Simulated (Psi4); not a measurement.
# C4F6 (SMILES FC1=C(F)C(F)(F)C1(F)F) at wB97X-V/def2-SVP

Aim: the vertical ionisation energy of C4F6 at wB97X-V/def2-SVP, from 2 runs. 

The calculation is run with Psi4 1.11.

## (1) The structure to begin with

C4F6: 10 atoms, total charge 0, spin state singlet. SMILES: `FC1=C(F)C(F)(F)C1(F)F`. Geometry: relaxed at PBE0-D4/def2-TZVP.

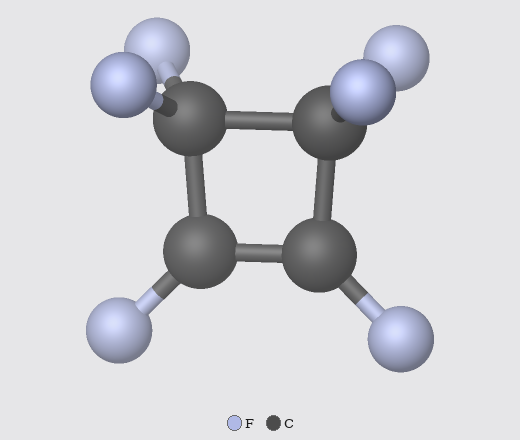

The structure, seen from a chosen angle (fluorine light blue, carbon dark grey).

## (2) The energy at wB97X-V/def2-SVP

Input file run_ase.py:

```python
import numpy as np
from ase.calculators.psi4 import Psi4
from ase import Atoms

a = Atoms(['F', 'C', 'C', 'F', 'C', 'F', 'F', 'C', 'F', 'F'], positions=[
    [-0.072120, -2.316230, 0.763630],
    [-0.087540, -1.109800, 0.277030],
    [-0.606330, -0.538520, -0.811440],
    [-1.305940, -0.957560, -1.825060],
    [-0.097240, 0.828870, -0.479530],
    [-1.021680, 1.768480, -0.236800],
    [0.801770, 1.353470, -1.323900],
    [0.512470, 0.157580, 0.799350],
    [0.026610, 0.614420, 1.961950],
    [1.849980, 0.199290, 0.874760],
])
calc = Psi4(atoms=a, method='wb97x-v', basis='def2-SVP', memory='2200MB', num_threads=1, charge=0, multiplicity=1, label='psi4-calc')
calc.psi4.set_options({'puream': True, 'e_convergence': 1e-09, 'd_convergence': 1e-08, 'scf_type': 'pk', 'dft_radial_points': 99, 'dft_spherical_points': 590})
a.calc = calc

print(f'energy: {a.get_potential_energy():.6f} eV')
```

The run is started by

```console
python run_ase.py
```

psi4-calc.dat:

```text
=> Loading Basis Set <=

    Name: DEF2-SVP
    Role: ORBITAL
    Keyword: BASIS

         ---------------------------------------------------------
                                   SCF
                              RKS Reference
                        1 Threads,   2098 MiB Core
         ---------------------------------------------------------

  ==> Geometry <==

    Molecular point group: c1
    Full point group: C1

    Geometry (in Angstrom), charge = 0, multiplicity = 1:

       Center              X                  Y                   Z               Mass
    ------------   -----------------  -----------------  -----------------  -----------------
         F           -0.084155619770    -2.344824488060     0.754360332324    18.998403162730
         C           -0.099575619770    -1.138394488060     0.267760332324    12.000000000000
         C           -0.618365619770    -0.567114488060    -0.820709667676    12.000000000000
         F           -1.317975619770    -0.986154488060    -1.834329667676    18.998403162730
         C           -0.109275619770     0.800275511940    -0.488799667676    12.000000000000
         F           -1.033715619770     1.739885511940    -0.246069667676    18.998403162730
         F            0.789734380230     1.324875511940    -1.333169667676    18.998403162730
         C            0.500434380230     0.128985511940     0.790080332324    12.000000000000
         F            0.014574380230     0.585825511940     1.952680332324    18.998403162730
         F            1.837944380230     0.170695511940     0.865490332324    18.998403162730

  Running in c1 symmetry.

  Rotational constants: A =      0.04929  B =      0.04844  C =      0.03291 [cm^-1]
  Rotational constants: A =   1477.70331  B =   1452.23229  C =    986.64868 [MHz]
  Nuclear repulsion =  597.085670725321961

  Charge       = 0
  Multiplicity = 1
  Electrons    = 78
  Nalpha       = 39
  Nbeta        = 39

  ==> Algorithm <==

  SCF Algorithm Type is PK.
  DIIS enabled.
  MOM disabled.
  Fractional occupation disabled.
  Guess Type is SAD.
  Energy threshold   = 1.00e-09
  Density threshold  = 1.00e-08
  Integral threshold = 1.00e-12

  ==> Primary Basis <==

  Basis Set: DEF2-SVP
    Blend: DEF2-SVP
    Number of shells: 60
    Number of basis functions: 140
    Number of Cartesian functions: 150
    Spherical Harmonics?: true
    Max angular momentum: 2

  ==> DFT Potential <==

   => LibXC <=

    Version 7.1.2

   => Composite Functional: WB97X-V <=

    wB97X-V Hyb-GGA Exchange-Correlation Functional

    Deriv               =              1
    GGA                 =           TRUE
    Meta                =          FALSE

    Exchange Hybrid     =           TRUE
    MP2 Hybrid          =          FALSE

   => Exchange-Correlation Functionals <=

    1.0000   wB97X-V range-separated functional

   => Exact (HF) Exchange <=

    0.8330            HF,LR [omega = 0.3000]
    0.1670               HF

   => LibXC Density Thresholds  <==

    XC_HYB_GGA_XC_WB97X_V:  1.00E-14

   => VV10 Non-Local Parameters <=

    VV10 B              =     6.0000E+00
    VV10 C              =     1.0000E-02

   => Molecular Quadrature <=

    Radial Scheme          =       TREUTLER
    Pruning Scheme         =           NONE
    Nuclear Scheme         =       TREUTLER

    Blocking Scheme        =         OCTREE
    BS radius alpha        =              1
    Pruning alpha          =              1
    Radial Points          =             99
    Spherical Points       =            590
    Total Points           =         544393
    Total Blocks           =           3904
    Max Points             =            256
    Max Functions          =            134
    Weights Tolerance      =       1.00E-15

  ==> Integral Setup <==

  Using in-core PK algorithm.
   Calculation information:
      Number of atoms:                  10
      Number of AO shells:              60
      Number of primitives:            120
      Number of atomic orbitals:       150
      Number of basis functions:       140

      Integral cutoff                 1.00e-12
      Number of threads:                 1

  Performing in-core PK
  Using 146140155 doubles for integral storage.
  We computed 1283874 shell quartets total.
  Whereas there are 1675365 unique shell quartets.

  Computing range-separated integrals for PK
  We computed 1283874 wK shell quartets total.
  Whereas there are 1675365 wK unique shell quartets.

  ==> DiskJK: Disk-Based J/K Matrices <==

    J tasked:                  Yes
    K tasked:                  Yes
    wK tasked:                 Yes
    Omega:               3.000E-01
    Memory [MiB]:             1416
    Schwarz Cutoff:          1E-12

  Cached 10.0% of DFT collocation blocks in 0.149 [GiB].

  Minimum eigenvalue in the overlap matrix is 1.7769856609E-04.
  Reciprocal condition number of the overlap matrix is 3.1227019492E-05.
    Using symmetric orthogonalization.

  ==> Pre-Iterations <==

  SCF Guess: Superposition of Atomic Densities via on-the-fly atomic UHF (no occupation information).

   -------------------------
    Irrep   Nso     Nmo
   -------------------------
     A        140     140
   -------------------------
    Total     140     140
   -------------------------

  ==> Iterations <==

                        Total Energy        Delta E     RMS |[F,P]|

   @RKS iter SAD:  -750.52491431544024   -7.50525e+02   0.00000e+00
   @RKS iter   1:  -750.48673829613597    3.81760e-02   3.88470e-03 DIIS/ADIIS
   @RKS iter   2:  -750.51963845784655   -3.29002e-02   3.45131e-03 DIIS/ADIIS
   @RKS iter   3:  -750.58816451944028   -6.85261e-02   5.45384e-04 DIIS/ADIIS
   @RKS iter   4:  -750.59025845688325   -2.09394e-03   1.03174e-04 DIIS/ADIIS
   @RKS iter   5:  -750.59034582638685   -8.73695e-05   6.04313e-05 DIIS
   @RKS iter   6:  -750.59037102839147   -2.52020e-05   8.47454e-06 DIIS
   @RKS iter   7:  -750.59037182652639   -7.98135e-07   2.55342e-06 DIIS
   @RKS iter   8:  -750.59037194934353   -1.22817e-07   7.15777e-07 DIIS
   @RKS iter   9:  -750.59037195681617   -7.47264e-09   1.42657e-07 DIIS
   @RKS iter  10:  -750.59037195720418   -3.88013e-10   2.59313e-08 DIIS
   @RKS iter  11:  -750.59037195721760   -1.34150e-11   4.29614e-09 DIIS
  Energy and wave function converged.

  ==> Post-Iterations <==

   Electrons on quadrature grid:
      Ntotal   =   78.0000001984 ; deviation = 1.984e-07

    Orbital Energies [Eh]
    ---------------------

    Doubly Occupied:

       1A    -24.838439     2A    -24.838267     3A    -24.805780
       4A    -24.805765     5A    -24.805657     6A    -24.805642
       7A    -10.486583     8A    -10.486565     9A    -10.422596
      10A    -10.421821    11A     -1.420593    12A     -1.407331
      13A     -1.405929    14A     -1.396656    15A     -1.345580
      16A     -1.334773    17A     -1.074483    18A     -0.842181
      19A     -0.832362    20A     -0.755539    21A     -0.750244
      22A     -0.731859    23A     -0.721727    24A     -0.691186
      25A     -0.682262    26A     -0.679686    27A     -0.650565
      28A     -0.624251    29A     -0.607870    30A     -0.604453
      31A     -0.594529    32A     -0.576661    33A     -0.557213
      34A     -0.549072    35A     -0.532790    36A     -0.532556
      37A     -0.514198    38A     -0.441150    39A     -0.411851

    Virtual:

      40A      0.057417    41A      0.121175    42A      0.188247
      43A      0.257981    44A      0.259489    45A      0.261794
      46A      0.288826    47A      0.329894    48A      0.413846
      49A      0.452994    50A      0.453837    51A      0.511388
      52A      0.516031    53A      0.540200    54A      0.552845
      55A      0.583222    56A      0.589465    57A      0.628629
      58A      0.631918    59A      0.633343    60A      0.705961
      61A      0.768975    62A      0.779955    63A      0.786414
      64A      0.796441    65A      0.887447    66A      0.979911
      67A      1.141371    68A      1.154559    69A      1.190627
      70A      1.229402    71A      1.237066    72A      1.274162
      73A      1.293436    74A      1.326101    75A      1.373453
      76A      1.429462    77A      1.431210    78A      1.460138
      79A      1.483549    80A      1.495615    81A      1.506917
      82A      1.516255    83A      1.534337    84A      1.547604
      85A      1.596327    86A      1.609384    87A      1.671645
      88A      1.708446    89A      1.745794    90A      1.758603
      91A      1.881137    92A      1.895434    93A      1.940256
      94A      1.953742    95A      1.987725    96A      2.004837
      97A      2.031522    98A      2.100543    99A      2.146627
     100A      2.158059   101A      2.160899   102A      2.226593
     103A      2.241801   104A      2.329064   105A      2.383109
     106A      2.386545   107A      2.404842   108A      2.519959
     109A      2.643808   110A      2.791604   111A      3.116118
     112A      3.123774   113A      3.130555   114A      3.136166
     115A      3.141220   116A      3.144286   117A      3.148926
     118A      3.154600   119A      3.159275   120A      3.179842
     121A      3.182398   122A      3.196075   123A      3.202398
     124A      3.258810   125A      3.335415   126A      3.361737
     127A      3.401112   128A      3.462958   129A      3.475501
     130A      3.494775   131A      3.546164   132A      3.575216
     133A      3.662281   134A      3.792759   135A      3.798482
     136A      3.854201   137A      3.887235   138A      3.929285
     139A      4.006953   140A      4.103456

    Final Occupation by Irrep:
              A
    DOCC [    39 ]
    NA   [    39 ]
    NB   [    39 ]

  @RKS Final Energy:  -750.59037195721760

   => Energetics <=

    Nuclear Repulsion Energy =            597.0856707253219611
    One-Electron Energy =               -2226.6119041619194832
    Two-Electron Energy =                 939.1940666100767885
    DFT Exchange-Correlation Energy =     -60.5711128022418350
    Empirical Dispersion Energy =           0.0000000000000000
    VV10 Nonlocal Energy =                  0.3129076715449434
    Total Energy =                       -750.5903719572175987

Computation Completed

Properties will be evaluated at   0.000000,   0.000000,   0.000000 [a0]

Properties computed using the SCF density matrix

 Multipole Moments:

 ------------------------------------------------------------------------------------
     Multipole            Electronic (a.u.)      Nuclear  (a.u.)        Total (a.u.)
 ------------------------------------------------------------------------------------

 L = 1.  Multiply by 2.5417464519 to convert [e a0] to [Debye]
 Dipole X            :          0.0001715           -0.1947142           -0.1945428
 Dipole Y            :          0.0003657           -0.4625295           -0.4621638
 Dipole Z            :          0.0000943           -0.1499575           -0.1498632
 Magnitude           :                                                    0.5233558

 ------------------------------------------------------------------------------------

	total time  =        300 seconds =       5.00 minutes
```

Standard output:

```text
energy: -20424.604358 eV
```

It took 5.1 min on 1 thread of Intel Xeon Platinum 8259CL at 2.50GHz (Skylake/Cascade Lake), shared host; peak memory 1.5 GiB.

(Continued in part 2 of 2.)
